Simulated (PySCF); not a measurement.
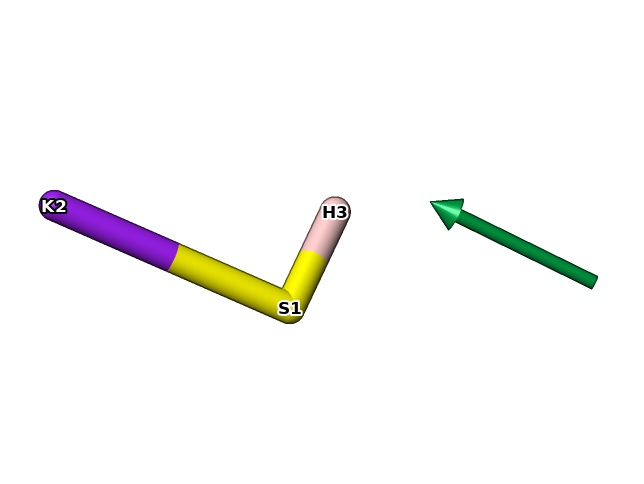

The arrow beside the molecule shows the direction of the dipole moment, from the negative to the positive end (its length means nothing). The computed structure is the end point of a PBE0-D3(BJ)/def2-TZVP optimisation. No frequency run is at hand to confirm it as a minimum. Level of theory: WP04/pcSseg-2 in chloroform (IEF-PCM) (PySCF 2.14.0).

Estimate the dipole moment.

Answer. 11.74 D; it points from the side of S1, H3 to the side of K2 (the outermost atoms at the two ends).

Timing: the WP04/pcSseg-2 NMR shielding run behind this (3 atoms in its input) needed 4.1 s of wall time on one thread of Arm Neoverse N1, with a peak memory of 0.41 GiB. The host was shared with other jobs, which can slow a run.
